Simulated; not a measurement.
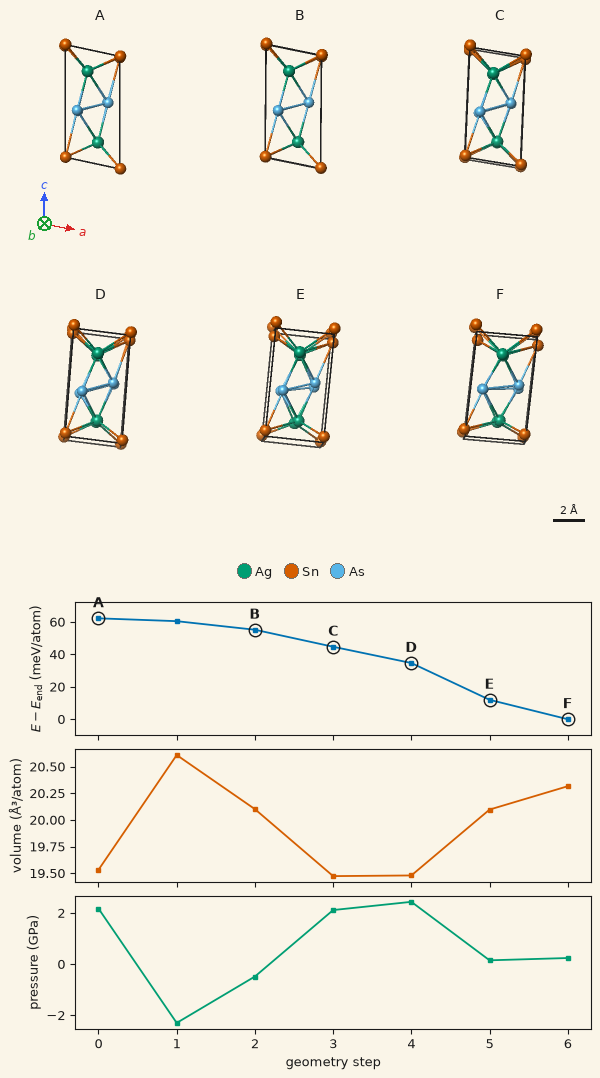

Frames of a relaxation of crystalline Ag2SnAs2 (built on the K2NiO2-139 type type), marked on the history of the run. A ball-and-stick model of the cell of the calculation, reduced to other axes, seen along the b axis. Lengths and directions refer to the drawn axes.

Case: shaken.

Computed with DFT, PBEsol, plane waves, PAW.

Input file:
```yaml
crystal:
  lattice:
    - [-1.8645957887, 1.688272059, 7.182610458]
    - [3.6436610443, -3.9456683266, 14.4889952906]
    - [1.8711132973, 1.979351672, -7.2554432891]
  atoms:
    - { symbol: Ag, position: [0.5954564679, 0.301199851, 0.0060674501] }
    - { symbol: Ag, position: [0.3949273214, 0.1975533952, -0.0178368732] }
    - { symbol: Sn, position: [-0.0080724282, 0.0037850245, -0.0029302804] }
    - { symbol: As, position: [0.2206415793, 0.1131617421, 0.0067390427] }
    - { symbol: As, position: [0.7785536175, 0.3908821694, -0.0055967782] }
    - { symbol: Ag, position: [0.5907416944, 0.7946795683, -0.0154925957] }
    - { symbol: Ag, position: [0.3951418122, 0.6988636633, -0.0126702833] }
    - { symbol: Sn, position: [-0.0091868256, 0.497389061, -0.0038289523] }
    - { symbol: As, position: [0.202569789, 0.6072541525, -0.0177882672] }
    - { symbol: As, position: [0.7930788484, 0.8924853126, 0.0122917233] }
kpoints:
  mp_grid: { grid: [6, 6, 6] }
hamiltonian:
  xc: pbesol
scf:
  occupations: { method: fermi_dirac, width: 0.05 }
relax:
  f_tol: 0.01
  cell: {}
  max_steps: 120
output:
  write_density: true
  write_potential: true
  elf: true
  volumetric_format: npy
```

Command:
```bash
dft run input.yaml --threads 2 --pin off --max-ram 2211MiB --backend cpu --events-out ev --progress --plain --runs-dir out
```

### What happens along the run?

The run was cut off at its time limit before the relaxation converged, so the last structure is only a point on the way. After 6 geometry steps the energy has fallen by 62.2 meV per atom. The largest force component goes from 0.21 to 0.3 eV/Å. The pressure goes from 2.17 to 0.24 GPa. The atom that moves furthest relative to the cell is Ag7 (0.54 Å roughly along [3 2 0]). By element the largest moves are Ag 0.54 Å, Sn 0.47 Å, As 0.34 Å. The volume changes by +4.0 %, with a 3.668 → 3.965 Å (+8.1 %), b 7.386 → 7.502 Å (+1.6 %), c 7.610 → 7.207 Å (−5.3 %), α 104.3° → 108.5°, β 101.7° → 88.3°, γ 90.2° → 91.3°. Some distances before and after: Ag2–As5 3.211 → 4.113 Å, Ag1–As4 3.210 → 4.092 Å, As5–Ag7 3.153 → 4.014 Å, As4–Ag6 3.190 → 4.037 Å. New bonds form, among them: Ag1–Ag6 (3.64 → 2.85 Å), Ag2–Ag7 (3.68 → 2.84 Å). Among the angles between lasting bonds that change: As5–As9–Ag7 70.9° → 102.9°, As4–As10–Ag6 71.9° → 103.7°, Ag1–As5–As4 72.9° → 104.7°. The space group stays P1 (No. 1). From step 0 to 2: Ag and Sn atoms move most (0.05 Å), volume +2.9 %, energy −7.0 meV per atom. From step 2 to 3: Ag1 moves most (0.14 Å), volume −3.1 %, energy −10.5 meV per atom. From step 3 to 4: Ag1 moves most (0.14 Å), energy −10.0 meV per atom. From step 4 to 5: Ag and As atoms move most (0.20 Å), volume +3.2 %, energy −22.7 meV per atom. From step 5 to 6: As4 moves most (0.17 Å), volume +1.1 %, energy −12.0 meV per atom.

Time and hardware: the PBEsol relaxation behind this (10 atoms in its input) was stopped at its time limit after 25 min of wall time on 2 threads of Arm Neoverse V2, with a peak memory of 1.7 GiB. The host was shared with other jobs. The program was a development build.
